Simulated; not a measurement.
C5H5FMoN2O2 (triplet)

Input file:

```
crystal:
  periodic: [false, false, false]
  atoms:
    - {symbol: Mo, position_ang: [-0.027164, -0.226008, -0.978625]}
    - {symbol: C, position_ang: [-1.302751, 0.103468, 1.072048]}
    - {symbol: C, position_ang: [-0.255482, 1.084886, 0.982870]}
    - {symbol: C, position_ang: [1.002870, 0.413495, 1.009820]}
    - {symbol: C, position_ang: [0.738489, -0.999361, 1.096442]}
    - {symbol: C, position_ang: [-0.682926, -1.175737, 1.139824]}
    - {symbol: H, position_ang: [-2.380605, 0.306758, 1.062365]}
    - {symbol: H, position_ang: [-0.402534, 2.169321, 0.901930]}
    - {symbol: H, position_ang: [1.993572, 0.883336, 0.978320]}
    - {symbol: H, position_ang: [1.494083, -1.794074, 1.132234]}
    - {symbol: H, position_ang: [-1.203880, -2.141184, 1.156607]}
    - {symbol: N, position_ang: [1.540597, -0.249113, -1.858719]}
    - {symbol: O, position_ang: [2.674427, -0.249743, -2.220496]}
    - {symbol: N, position_ang: [-0.671233, 1.425332, -1.869880]}
    - {symbol: O, position_ang: [-1.605838, 2.176242, -1.827941]}
    - {symbol: F, position_ang: [-0.911624, -1.727629, -1.776798]}
basis:
  gaussian: {orbitals: def2-TZVP, initial_orbitals: start.molden}
magnetization: {spin_polarized: true, initial_magnetization: 2}
hamiltonian: {xc: pbe0, dispersion: d4}
scf: {omitted_lower_state_checks: [starts]}
output: {orbitals: {seedname: orbitals}}
```

Command:

```sh
dft run in.yaml --threads 2 --pin off --events-out ev --progress --plain --max-ram 22528MiB --backend cuda --devices 0, --max-vram 18GiB
```

Geometry: PBE-D4/def2-SVP; core potentials replace the inner electrons of Mo.

Level of theory: UKS PBE0-D4/def2-TZVP.

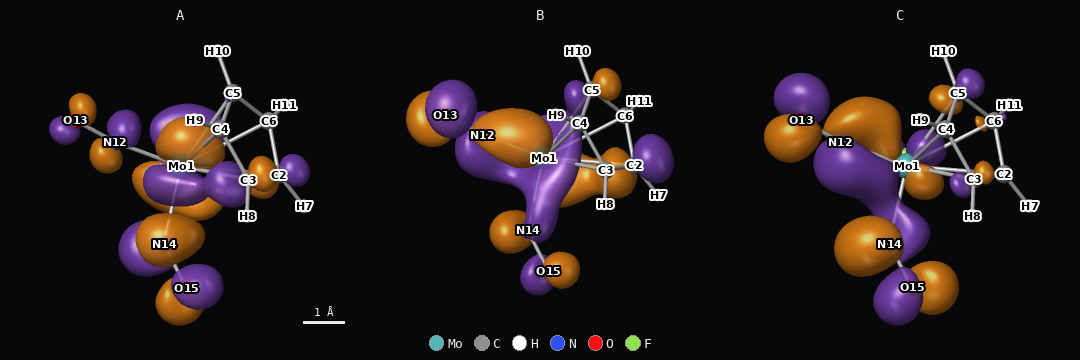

Figure 1. Three frontier orbitals at ±0.1 Å⁻³ᐟ² (orange and purple are the two phases), in no order.

**Order the three orbitals by energy and name them. All are α orbitals.**

B is the HOMO−1 (α) (−6.54 eV). By Hirshfeld shares it lies mainly on Mo1 (about 35 %), O13 (about 20 %), N12 (about 15 %), F16 (about 5 %), N14 (about 5 %) and C2 (about 5 %). C is the HOMO (α) (−6.02 eV). Its weight (Hirshfeld) is mainly on N14 (about 25 %), O15 (about 20 %), O13 (about 15 %), Mo1 (about 15 %) and N12 (about 15 %). A is the LUMO (α) (−2.24 eV). By Hirshfeld shares it lies mainly on Mo1 (about 45 %), N14 (about 25 %) and O15 (about 10 %).

**What is the gap between the highest occupied and lowest empty α orbitals?**

3.78 eV between the orbital energies.

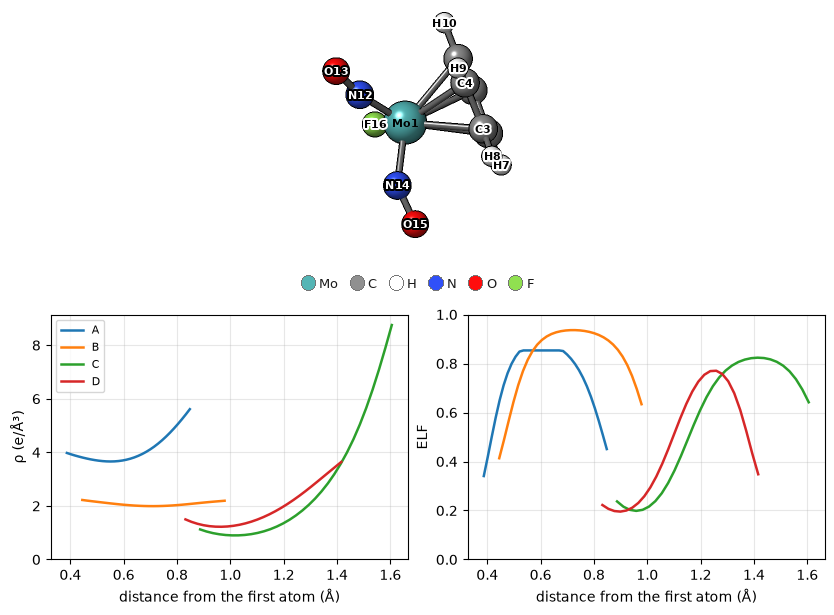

Figure 2. Electron density and electron localisation function along straight lines between neighbouring atoms. The curves leave out the atomic cores. The structure is drawn too.

**Which curve belongs to which contact (C–C, Mo–F, Mo–N and N–O)? The first atom named is at distance zero.**

Curve A: N–O (1.19 Å): ρ is about 3.7 e/Å³ halfway; the ELF peaks at about 0.85 between the atoms; localised, covalent bonding. Curve B: C–C (1.42 Å): the density is about 2 e/Å³ at the midpoint; the ELF peaks at about 0.95 between the atoms; a covalent bond. Curve C: Mo–F (1.92 Å): ρ is about 0.94 e/Å³ halfway; the ELF peaks at about 0.80 in the valence shell of F, 0.5 Å from its nucleus, and drops to about 0.20 between the two atoms. Curve D: Mo–N (1.80 Å): the density is about 1.3 e/Å³ at the midpoint; the ELF peaks at about 0.75 in the valence shell of N, 0.5 Å from its nucleus, and drops to about 0.20 between the two atoms.

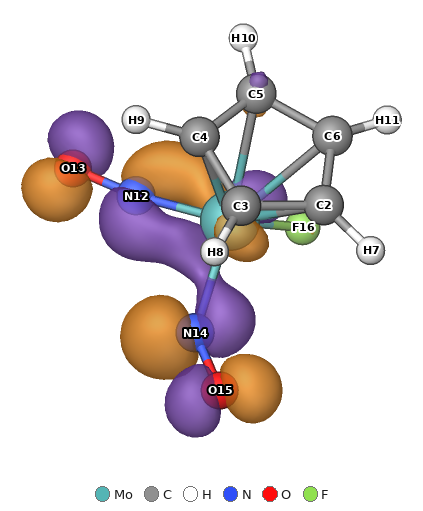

Figure 3. The HOMO (α) at ±0.15 Å⁻³ᐟ² (orange and purple are the two phases), seen at a tilt.

**Describe this orbital and give its energy.**

Its weight (Hirshfeld) is mainly on N14 (about 25 %), O15 (about 20 %), O13 (about 15 %), Mo1 (about 15 %) and N12 (about 15 %). Its energy is −6.02 eV.

The PBE0-D4/def2-TZVP single point behind this (16 atoms in its input) took 12 s (wall time) on one NVIDIA H100 GPU, with 2 threads of AMD EPYC 7R13. The host and GPU were shared, so the time is rough. The program was a development build.
